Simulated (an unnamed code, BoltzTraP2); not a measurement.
# CaCeS3 (invented, perovskite type): deformation potentials from strained cells

Wanted: volume and shear deformation potentials of CaCeS3 (invented, perovskite type), with elastic constants from the same runs. The cell was relaxed beforehand at this level; its volume lies 12.1 % under that of the starting entry.

Program: the unnamed code. Level of theory: DFT PBEsol, scalar-relativistic, plane waves, PAW. Results are calculated unless marked as measured.

### 1. Starting point

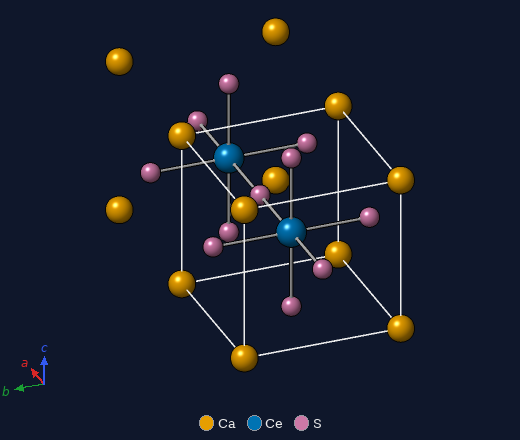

Start, viewed from a free direction; calcium orange, cerium blue, sulfur pink. 2×1×1 cells are drawn. Some periodic images of atoms are drawn too.

### 2. Tighter thresholds

The runs that follow take small differences, which need a base closer to rest than an ordinary relaxation gives.

Input file input.yaml:

```yaml
crystal:
  lattice:
    - [5.191112022, 0.0, 0.0]
    - [0.0, 5.191112022, 0.0]
    - [0.0, 0.0, 5.191112022]
  atoms:
    - { symbol: Ca, position: [0.0, 0.0, 0.0] }
    - { symbol: Ce, position: [0.5, 0.5, 0.5] }
    - { symbol: S, position: [0.5, 0.5, 0.0] }
    - { symbol: S, position: [0.5, 0.0, 0.5] }
    - { symbol: S, position: [0.0, 0.5, 0.5] }
kpoints:
  mp_grid: { grid: [6, 6, 6] }
hamiltonian:
  xc: pbesol
scf:
  occupations: { method: fixed }
output:
  forces: true
  stress: true
  eigenvalues: true
relax:
  adjacent_minimum: "off"
  f_tol: 0.001
  max_steps: 60
  cell: { stress_tol: 0.01 }
```

The run is started by

```console
dft run input.yaml --threads 4 --pin off --max-ram 9216MiB --backend cpu --events-out ev --progress --plain --runs-dir out
```

Numbers of over 12 decimals in the logs are rounded to 6 here.

Output:

```text
Engine: dft, aarch64-unknown-linux-gnu
Pseudopotentials: kind: paw
Pseudopotential: Ca, paw, valence charge 10, recommended cutoff 420 eV (normal), Ca.paw
Pseudopotential: Ce, paw, valence charge 12, recommended cutoff 420 eV (normal), Ce.paw
Pseudopotential: S, paw, valence charge 6, recommended cutoff 420 eV (normal), S.paw
Functional definition: PBEsol
  exchange = pbesol_x
[...]
cell:  # Å, volume = 139.8882 Å³
    - [5.191112022, 0.0, 0.0]
    - [0.0, 5.191112022, 0.0]
    - [0.0, 0.0, 5.191112022]
  atoms:
    - { symbol: Ca, position: [0.0, 0.0, 0.0] }
    - { symbol: Ce, position: [0.5, 0.5, 0.5] }
    - { symbol: S, position: [0.5, 0.5, 0.0] }
    - { symbol: S, position: [0.5, 0.0, 0.5] }
    - { symbol: S, position: [0.0, 0.5, 0.5] }
[key lines of the parts left out:]
SCF converged after 7 iterations
Free energy (F): -10940.569384 eV
Fermi energy:    6.001441 eV
P = ⅓ Tr σ = -0.0064 GPa (-0.064 kbar)
```

Run time: 2.9 s. Hardware: 4 threads of Arm Neoverse V2, shared host; peak memory 0.46 GiB; 10 s of CPU time.

Little changed from the start: no atom moved by 0.005 Å and no cell edge by 0.1 %.

Numbers from this step:

| Property | Result |
| --- | --- |
| free energy | -10940.5694 eV |
| pressure | -0.006426 GPa |
| energy per atom | -2188.1139 eV |
| volume per atom | 27.98 Å³ |
| VBM k | -0.5, -0.5, -0.5 |
| CBM k | -0.5, -0.5, -0.5 |
| gap on the ground-state mesh | 0.9626 eV |
| direct gap on the ground-state mesh | 0.9626 eV |

### 3. Effective masses

The curvature is taken from levels at small steps around each extremum, in 13 directions and at two step lengths.

input.yaml, the sections that differ from step 2:

```yaml
scf:
  occupations: { method: gaussian, width: 0.01 }
  n_extra_bands: 11
output:
  eigenvalues: true
  eigenstates:
    kpoints:
      - [-0.5, -0.5, -0.5]
      - [-0.493390471, -0.5, -0.5]
      - [-0.5, -0.493390471, -0.5]
      - [-0.5, -0.5, -0.493390471]
      - [-0.495326357, -0.495326357, -0.5]
      - [-0.495326357, -0.504673643, -0.5]
      - [-0.495326357, -0.5, -0.495326357]
      - [-0.495326357, -0.5, -0.504673643]
      [... 98 more points cut here ...]
checkpoint:
  read: start.run
  write: ck
  compress: false
  write_wavefunctions: false
  write_every: 100000
# crystal, kpoints, hamiltonian: as in step 2
# relax: removed
```

Output:

```text
Warning: checkpoint.read: basis.xc_grid differs: saved 2, current 1 (points along each axis for each point of the dense box; where the key is left out runs that use forces, runs that use the stress, dielectric runs by a finite field, finite-displacement phonons, runs of phonons.displacement_patterns under a GGA or a meta-GGA, phonons by method: dfpt, dielectric runs by the response, runs on support functions, runs on [...]
[...]
--- Band table (eV; the first three rows and the last of 20) ---
  k-point 0: bands = [... 16 lower, 4.7462, 5.3821, 5.3821, 5.3821, 7.1930, 7.4452, 7.5831, 7.5831, ... 7 higher]
  k-point 1: bands = [... 16 lower, 4.6128, 4.7857, 5.3746, 5.3746, 7.1805, 7.3501, 7.3501, 7.5393, ... 7 higher]
  k-point 2: bands = [... 16 lower, 4.3581, 4.3795, 5.3689, 5.3689, 7.1621, 7.2628, 7.2628, 7.4993, ... 7 higher]
  k-point 19: bands = [... 16 lower, 2.8672, 6.0014, 6.0014, 6.0014, 6.9640, 7.1093, 7.1093, 7.1093, ... 7 higher]
[key lines of the parts left out:]
SCF converged after 7 iterations
Free energy (F): -10940.569495 eV
Fermi energy:    6.482798 eV
```

Elapsed: 4.9 s, on 4 threads; peak memory 0.52 GiB; 18 s of CPU time.

Numbers from this step:

```
free energy                     : -10940.5695 eV
gap                             : 0.9626 eV
least direct gap at the extrema : 0.9626 eV
```

Principal masses from central differences at 0.008 and 0.03 1/Å; none where several bands meet, where no mass tensor could be fitted or where the gap at the point is too small for a parabola. Band extrema:

| band | point | k1 | k2 | k3 | valleys in the zone | degeneracy | E - E_VBM (eV) | direct gap there (eV) | m1 (m_e) | m2 (m_e) | m3 (m_e) | DOS mass of one valley (m_e) | conductivity mass (m_e) | non-parabolicity (1/eV) |
| --- | --- | --- | --- | --- | --- | --- | --- | --- | --- | --- | --- | --- | --- | --- |
| conduction | R | -0.5 | -0.5 | -0.5 | 1 | 1 | 0.9626 | 0.9626 | 1.88 | 1.88 | 1.88 | 1.88 | 1.88 | - |
| valence | R | -0.5 | -0.5 | -0.5 | 1 | 3 | 0 | 0.9626 | - | - | - | - | - | - |

The refined gap is 0.963 eV, within a few meV of the value on the ground-state mesh. The valence top is threefold here, which spin–orbit coupling would split.

### 4. Strained cell: uniform, +0.5 %

Uniform scaling of the cell gives the volume potentials and the stiffness against it.

The cell differs from the one that the last finished run ended in (a 5.191 → 5.217 Å, b 5.191 → 5.217 Å, c 5.191 → 5.217 Å).

Input file input.yaml:

```yaml
crystal:
  lattice:
    - [5.2170675821, 0.0, 0.0]
    - [0.0, 5.2170675821, 0.0]
    - [0.0, 0.0, 5.2170675821]
  atoms:
    - { symbol: Ca, position: [0.0, 0.0, 0.0] }
    - { symbol: Ce, position: [0.5, 0.5, 0.5] }
    - { symbol: S, position: [0.5, 0.5, 0.0] }
    - { symbol: S, position: [0.5, 0.0, 0.5] }
    - { symbol: S, position: [0.0, 0.5, 0.5] }
kpoints:
  mp_grid: { grid: [4, 4, 4] }
hamiltonian:
  xc: pbesol
scf:
  occupations: { method: gaussian, width: 0.01 }
  n_extra_bands: 9
output:
  forces: true
  stress: true
  eigenvalues: true
  eigenstates: { kpoints: [[0.5, 0.5, 0.5], [0.5, 0.5, 0.5]] }
  write_potential: true
  volumetric_format: npy
```

Output:

```text
[...]
Crystal: 5 atoms, lattice volume = 141.997 Å³
Basis set: ecut = 420 eV, 2801 PW (Γ), exchange–correlation on 72×72×72 points (8 copies of the dense FFT grid, shifted against one another)
Bands: 29, of which v1, the nominal top of the filled ones, is band 20 counted from 1 (19 counted from 0)
Symmetry: 48 space group operations
[...]
k-points: 10 of 64
[...]
k-point 0: bands = [... 16 lower, 4.6184, 5.2050, 5.2050, 5.2050, 6.9943, 7.2631, 7.3771, 7.3771, ... 5 higher]
  k-point 1: bands = [... 16 lower, 4.3385, 4.3712, 5.1924, 5.1924, 6.9740, 7.1023, 7.1023, 7.3129, ... 5 higher]
  k-point 2: bands = [... 16 lower, 4.1485, 4.1610, 5.1888, 5.1888, 6.9592, 7.0477, 7.0477, 7.2836, ... 5 higher]
  k-point 9: bands = [... 16 lower, 2.7324, 5.8463, 5.8463, 5.8463, 6.7840, 6.9239, 6.9239, 6.9239, ... 5 higher]
[key lines of the parts left out:]
SCF converged after 7 iterations
Free energy (F): -10940.567925 eV
Fermi energy:    6.315178 eV
P = ⅓ Tr σ = -0.8993 GPa (-8.993 kbar)
```

The job ended after 1.2 s (4 threads; peak memory 0.43 GiB).

A gap read on the k-mesh alone can miss the band edges.

From the run's Fermi level; bands 1 to 20 are filled. Levels at the listed points:

| k1 | k2 | k3 | band 18 (eV) | band 19 (eV) | band 20 (eV) | band 21 (eV) | band 22 (eV) | band 23 (eV) |
| --- | --- | --- | --- | --- | --- | --- | --- | --- |
| 0.5 | 0.5 | 0.5 | -0.4689 | -0.4689 | -0.4689 | 0.4688 | 0.6087 | 0.6087 |
| 0.5 | 0.5 | 0.5 | -0.4689 | -0.4689 | -0.4689 | 0.4688 | 0.6087 | 0.6087 |

The pressure is -0.90 GPa.

### 5. Strained cell: uniform, -0.5 %

The opposite sign, so that central differences cancel the even orders.

The cell differs from the one that the last finished run ended in (a 5.217 → 5.165 Å, b 5.217 → 5.165 Å, c 5.217 → 5.165 Å).

input.yaml, as its differences from that of step 4:

```diff
@@ -2,5 +2,5 @@
   lattice:
-    - [5.2170675821, 0.0, 0.0]
-    - [0.0, 5.2170675821, 0.0]
-    - [0.0, 0.0, 5.2170675821]
+    - [5.1651564619, 0.0, 0.0]
+    - [0.0, 5.1651564619, 0.0]
+    - [0.0, 0.0, 5.1651564619]
   atoms:
```

Output:

```text
[...]
Crystal: 5 atoms, lattice volume = 137.800 Å³
Basis set: ecut = 420 eV, 2721 PW (Γ), exchange–correlation on 72×72×72 points (8 copies of the dense FFT grid, shifted against one another)
Bands: 29, of which v1, the nominal top of the filled ones, is band 20 counted from 1 (19 counted from 0)
Symmetry: 48 space group operations
[...]
k-points: 10 of 64
[...]
k-point 0: bands = [... 16 lower, 4.8788, 5.5678, 5.5678, 5.5678, 7.4121, 7.6318, 7.8110, 7.8110, ... 5 higher]
  k-point 1: bands = [... 16 lower, 4.5894, 4.6158, 5.5578, 5.5578, 7.3864, 7.5031, 7.5031, 7.7385, ... 5 higher]
  k-point 2: bands = [... 16 lower, 4.4084, 4.4084, 5.5555, 5.5555, 7.3701, 7.4597, 7.4597, 7.7113, ... 5 higher]
  k-point 9: bands = [... 16 lower, 3.0138, 6.1613, 6.1613, 6.1613, 7.1585, 7.3141, 7.3141, 7.3141, ... 5 higher]
[key lines of the parts left out:]
SCF converged after 6 iterations
Free energy (F): -10940.568471 eV
Fermi energy:    6.659954 eV
P = ⅓ Tr σ = 0.9044 GPa (9.044 kbar)
```

Wall time 1 s (4 threads); peak memory 0.43 GiB.

From the run's Fermi level; bands 1 to 20 are filled. Levels at the listed points:

| k1 | k2 | k3 | band 18 (eV) | band 19 (eV) | band 20 (eV) | band 21 (eV) | band 22 (eV) | band 23 (eV) |
| --- | --- | --- | --- | --- | --- | --- | --- | --- |
| 0.5 | 0.5 | 0.5 | -0.4986 | -0.4986 | -0.4986 | 0.4985 | 0.6542 | 0.6542 |
| 0.5 | 0.5 | 0.5 | -0.4986 | -0.4986 | -0.4986 | 0.4985 | 0.6542 | 0.6542 |

The pressure is 0.90 GPa.

The run ends at a pressure of 0.90 GPa.

### 6. Strained cell: along z, +0.5 %

A stretch along z lowers the symmetry: it can split degenerate edges and shift valleys on the z axis against those on x and y.

The cell differs from the one that the last finished run ended in (a 5.165 → 5.191 Å, b 5.165 → 5.191 Å, c 5.165 → 5.217 Å).

input.yaml, as its differences from that of step 5:

```diff
@@ -2,5 +2,5 @@
   lattice:
-    - [5.1651564619, 0.0, 0.0]
-    - [0.0, 5.1651564619, 0.0]
-    - [0.0, 0.0, 5.1651564619]
+    - [5.191112022, 0.0, 0.0]
+    - [0.0, 5.191112022, 0.0]
+    - [0.0, 0.0, 5.2170675821]
   atoms:
```

Output:

```text
[...]
Crystal: 5 atoms, lattice volume = 140.588 Å³
Basis set: ecut = 420 eV, 2777 PW (Γ), exchange–correlation on 72×72×72 points (8 copies of the dense FFT grid, shifted against one another)
Bands: 29, of which v1, the nominal top of the filled ones, is band 20 counted from 1 (19 counted from 0)
Symmetry: 16 space group operations
[...]
k-points: 18 of 64
[...]
k-point 0: bands = [... 16 lower, 4.7085, 5.3137, 5.3289, 5.3289, 7.1316, 7.3843, 7.5176, 7.5176, ... 5 higher]
  k-point 1: bands = [... 16 lower, 4.4263, 4.4484, 5.3171, 5.3171, 7.1102, 7.2350, 7.2350, 7.4562, ... 5 higher]
  k-point 2: bands = [... 16 lower, 4.2369, 4.2382, 5.3138, 5.3138, 7.0952, 7.1841, 7.1841, 7.4221, ... 5 higher]
  k-point 17: bands = [... 16 lower, 2.8326, 5.9454, 5.9454, 5.9585, 6.9078, 7.0524, 7.0524, 7.0526, ... 5 higher]
[key lines of the parts left out:]
SCF converged after 7 iterations
Free energy (F): -10940.572603 eV
Fermi energy:    6.433172 eV
P = ⅓ Tr σ = -0.3219 GPa (-3.219 kbar)
```

The job ended after 1.6 s (4 threads; peak memory 0.46 GiB; 5.7 s of CPU time).

From the run's Fermi level; bands 1 to 20 are filled. Levels at the listed points:

| k1 | k2 | k3 | band 18 (eV) | band 19 (eV) | band 20 (eV) | band 21 (eV) | band 22 (eV) | band 23 (eV) |
| --- | --- | --- | --- | --- | --- | --- | --- | --- |
| 0.5 | 0.5 | 0.5 | -0.4878 | -0.4878 | -0.4746 | 0.4746 | 0.6192 | 0.6192 |
| 0.5 | 0.5 | 0.5 | -0.4878 | -0.4878 | -0.4746 | 0.4746 | 0.6192 | 0.6192 |

At this level the gap is 0.95 eV on the k-mesh of the self-consistent run, which can miss the band edges.

### 7. Strained cell: along z, -0.5 %

The same strain reversed: the difference of the two runs gives the linear term.

The cell differs from the one that the last finished run ended in (c 5.217 → 5.165 Å).

input.yaml, as its differences from that of step 6:

```diff
@@ -4,3 +4,3 @@
     - [0.0, 5.191112022, 0.0]
-    - [0.0, 0.0, 5.2170675821]
+    - [0.0, 0.0, 5.1651564619]
   atoms:
```

Output:

```text
[...]
Crystal: 5 atoms, lattice volume = 139.189 Å³
Basis set: ecut = 420 eV, 2737 PW (Γ), exchange–correlation on 72×72×72 points (8 copies of the dense FFT grid, shifted against one another)
Bands: 29, of which v1, the nominal top of the filled ones, is band 20 counted from 1 (19 counted from 0)
Symmetry: 16 space group operations
[...]
k-points: 18 of 64
[...]
k-point 0: bands = [... 16 lower, 4.7998, 5.4392, 5.4392, 5.4558, 7.2709, 7.5072, 7.6602, 7.6662, ... 5 higher]
  k-point 1: bands = [... 16 lower, 4.4996, 4.5369, 5.4283, 5.4283, 7.2466, 7.3675, 7.3675, 7.5914, ... 5 higher]
  k-point 2: bands = [... 16 lower, 4.3181, 4.3181, 5.4257, 5.4257, 7.2305, 7.3196, 7.3196, 7.5645, ... 5 higher]
  k-point 17: bands = [... 16 lower, 2.9181, 6.0463, 6.0590, 6.0590, 7.0326, 7.1823, 7.1826, 7.1826, ... 5 higher]
[key lines of the parts left out:]
SCF converged after 6 iterations
Free energy (F): -10940.572797 eV
Fermi energy:    6.545843 eV
P = ⅓ Tr σ = 0.2791 GPa (2.791 kbar)
```

Elapsed: 1.5 s, on 4 threads; peak memory 0.46 GiB.

From the run's Fermi level; bands 1 to 20 are filled. Levels at the listed points:

| k1 | k2 | k3 | band 18 (eV) | band 19 (eV) | band 20 (eV) | band 21 (eV) | band 22 (eV) | band 23 (eV) |
| --- | --- | --- | --- | --- | --- | --- | --- | --- |
| 0.5 | 0.5 | 0.5 | -0.4996 | -0.4869 | -0.4869 | 0.4868 | 0.6364 | 0.6367 |
| 0.5 | 0.5 | 0.5 | -0.4996 | -0.4869 | -0.4869 | 0.4868 | 0.6364 | 0.6367 |

The run ends at a pressure of 0.28 GPa.

(Part 1 of 2 ends here.)

[Launcher and loader lines and one remark on files are left out of these logs.]

[Logs are printed without paths, hosts, clocks, repeated set-up lines and the standing remarks that a program may print on its own settings, such as how far it seeks lower states.]

[Hosts, paths, dates, database ids (printed as entryN), source tags and the programs' standing remarks are cut or masked in the printed files.]
